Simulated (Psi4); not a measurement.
**BNH4 (SMILES BN) at M06-2X/def2-TZVPP**

Aim: the vertical ionisation energy of BNH4 at M06-2X/def2-TZVPP, from 2 runs. 

Program for the calculation: Psi4 1.11.

1 further run of the same task is left out (set aside as unsound or not needed). Runs told in other sessions of the task aren't counted.

### Step 1. The structure to begin with

BNH4: 6 atoms, total charge 0, spin state singlet. As SMILES, `BN`. Geometry: relaxed at PBE0-D4/def2-TZVP.

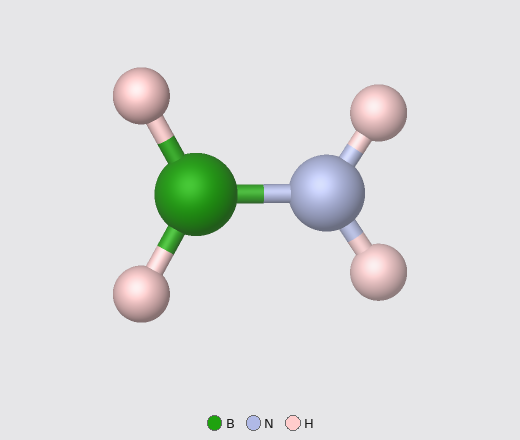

The structure, seen from a chosen angle (boron green, nitrogen light blue, hydrogen pink).

### Step 2. The energy at M06-2X/def2-TZVPP

calc.dat

```
memory 1.6 GB

molecule system {
  B     -0.128200    -0.679600    -0.025600
  N      0.146100     0.677400     0.010800
  H      0.225800    -1.368000     0.887500
  H     -0.712000    -1.128700    -0.969200
  H     -0.121600     1.313700    -0.720800
  H      0.632000     1.121400     0.771300
  units angstrom
  symmetry c1
}

set basis def2-TZVPP
set puream true
set e_convergence 1e-09
set d_convergence 1e-08
set scf_type pk
set dft_radial_points 99
set dft_spherical_points 590

E, wfn = energy('m06-2x', return_wfn=True)
oeprop(wfn, 'WIBERG_LOWDIN_INDICES', 'DIPOLE', 'QUADRUPOLE')
```

Started as:

```
psi4 calc.dat calc.out -n 1
```

calc.out:

```text
[...]
  Running in c1 symmetry.
[...]
  Nuclear repulsion =   32.316093047941223
[...]
  Multiplicity = 1
[...]
  Nalpha       = 8
  Nbeta        = 8
[...]
    Number of basis functions: 118
[...]
   @RKS iter   1:   -81.84946708672690   -4.82348e-01   5.56165e-03 ADIIS/DIIS
[...]
   @RKS iter   9:   -82.03192951064123   -2.34479e-11   9.41217e-09 DIIS
[...]
    Orbital Energies [Eh]
    ---------------------
    Doubly Occupied:
       1A    -14.746419     2A     -7.024837     3A     -0.975310
       4A     -0.602782     5A     -0.586825     6A     -0.457538
       7A     -0.378631     8A     -0.370286
[...]
  @RKS Final Energy:   -82.03192951064123
   => Energetics <=
    Nuclear Repulsion Energy =             32.3160930479412229
    One-Electron Energy =                -173.4805737867389439
    Two-Electron Energy =                  65.1320584776551357
    DFT Exchange-Correlation Energy =      -5.9995072494986461
    Empirical Dispersion Energy =           0.0000000000000000
    VV10 Nonlocal Energy =                  0.0000000000000000
    Total Energy =                        -82.0319295106412341
[...]
 Multipole Moments:
 ------------------------------------------------------------------------------------
     Multipole            Electronic (a.u.)      Nuclear  (a.u.)        Total (a.u.)
 ------------------------------------------------------------------------------------
 L = 1.  Multiply by 2.5417464519 to convert [e a0] to [Debye]
 Dipole X            :          0.0625494            0.0811556            0.1437050
 Dipole Y            :          0.3098392            0.4016450            0.7114842
 Dipole Z            :          0.0083371            0.0107185            0.0190555
 Magnitude           :                                                    0.7261019
 L = 2.  Multiply by 1.3450342976 to convert [e a0^2] to [Debye ang]
 Quadrupole XX       :        -15.0658602            4.2622479          -10.8036123
 Quadrupole XY       :         -7.4520243            7.6426577            0.1906334
[...]
```

Wall time 27 s (1 thread of Intel Xeon 6975P-C (Granite Rapids), shared host); peak memory 0.72 GiB.

### Step 3. The doublet cation: energy and gradient at UM06-2X/def2-TZVPP

job.inp

```
memory 1.6 GB

molecule mol {
  1 2
  B     -0.24226289    -1.28425787    -0.04837699
  N      0.27608899     1.28010048     0.02040904
  H      0.42670016    -2.58514534     1.67713194
  H     -1.34548500    -2.13293388    -1.83152256
  H     -0.22979070     2.48253321    -1.36211459
  H      1.19430691     2.11913888     1.45754576
  units au
  symmetry c1
}

set basis def2-TZVPP
set reference uks
set puream true
set e_convergence 1e-09
set d_convergence 1e-08
set scf_type pk
set dft_radial_points 99
set dft_spherical_points 590
set maxiter 100

E, wfn = gradient("m06-2x", return_wfn=True)
oeprop(wfn, "LOWDIN_CHARGES", "QUADRUPOLE", "WIBERG_LOWDIN_INDICES")
```

Started as:

```
psi4 job.inp job.out -n 1
```

job.out:

```text
[...]
  Running in c1 symmetry.
[...]
  Nuclear repulsion =   32.316093054913715
[...]
  Multiplicity = 2
[...]
  Nalpha       = 8
  Nbeta        = 7
[...]
    Number of basis functions: 118
[...]
   @UKS iter   1:   -81.46038151683163   -9.32628e-02   4.90402e-03 ADIIS/DIIS
[...]
   @UKS iter  15:   -81.59188056933273   -4.14531e-11   8.34062e-09 DIIS
[...]
   @S^2 Observed:                7.565961162E-01
[...]
    Orbital Energies [Eh]
    ---------------------
    Alpha Occupied:
       1A    -15.019582     2A     -7.374408     3A     -1.247687
       4A     -0.923687     5A     -0.866432     6A     -0.790002
       7A     -0.747330     8A     -0.637354
    Alpha Virtual:
       9A     -0.235441    10A     -0.145128    11A     -0.106182
      12A     -0.099811    13A     -0.072019    14A     -0.042366
      15A     -0.037120    16A     -0.030975    17A     -0.016354
      18A      0.108277    19A      0.128555    20A      0.129436
      21A      0.212676    22A      0.215958    23A      0.228015
      24A      0.272856    25A      0.277706    26A      0.287711
[...]
  @UKS Final Energy:   -81.59188056933273
   => Energetics <=
    Nuclear Repulsion Energy =             32.3160930549137149
    One-Electron Energy =                -168.6764282922039229
    Two-Electron Energy =                  60.5965312273036290
    DFT Exchange-Correlation Energy =      -5.8280765593461537
    Empirical Dispersion Energy =           0.0000000000000000
    VV10 Nonlocal Energy =                  0.0000000000000000
    Total Energy =                        -81.5918805693327300
  UHF NO Occupations:
  HONO-2 :    6  A 1.9998067
  HONO-1 :    7  A 1.9970310
[...]
  -Total Gradient:
     Atom            X                  Y                   Z
    ------   -----------------  -----------------  -----------------
       1       -0.026595801172    -0.131603334322    -0.003518775633
       2        0.014419888628     0.071182590305     0.001960234082
       3       -0.000811197812     0.040885602540    -0.016051171382
       4        0.016444498485     0.036486230779     0.018120898802
       5        0.002710988384    -0.009593740958     0.008523484710
       6       -0.006171542250    -0.007373150848    -0.009035088590
[...]
 Multipole Moments:
 ------------------------------------------------------------------------------------
     Multipole            Electronic (a.u.)      Nuclear  (a.u.)        Total (a.u.)
 ------------------------------------------------------------------------------------
 L = 1.  Multiply by 2.5417464519 to convert [e a0] to [Debye]
 Dipole X            :         -0.1878972            0.0811556           -0.1067416
 Dipole Y            :         -0.9296248            0.4016450           -0.5279798
 Dipole Z            :         -0.0248244            0.0107185           -0.0141059
 Magnitude           :                                                    0.5388463
 L = 2.  Multiply by 1.3450342976 to convert [e a0^2] to [Debye ang]
 Quadrupole XX       :        -12.5614333            4.2622479           -8.2991854
 Quadrupole XY       :         -6.5706707            7.6426577            1.0719871
[...]
```

It took 75 s on 1 thread of Intel Xeon 6975P-C (Granite Rapids), shared host; peak memory 0.72 GiB.

### Step 4. Summary of results

Level: M06-2X/def2-TZVPP.

```
                                          quantity         value
                        singlet BNH4: total energy  -82.03193 Eh
                       singlet BNH4: dipole moment        1.85 D
                         singlet BNH4: HOMO energy     -10.08 eV
                         singlet BNH4: LUMO energy       1.09 eV
                       singlet BNH4: HOMO–LUMO gap      11.17 eV
                      doublet cation: total energy  -81.59188 Eh
doublet cation: HOMO energy (highest over α and β)     -17.32 eV
 doublet cation: LUMO energy (lowest over α and β)     -13.66 eV
                              doublet cation: ⟨S²⟩         0.757
          doublet cation: largest force on an atom    6.906 eV/Å
vertical ionisation energy (to the doublet cation)     11.974 eV
```

What this shows: Removing an electron at fixed nuclei costs 11.97 eV (1155 kJ/mol). The negative HOMO energy of the first species, 10.08 eV, lies 1.90 eV below that difference.
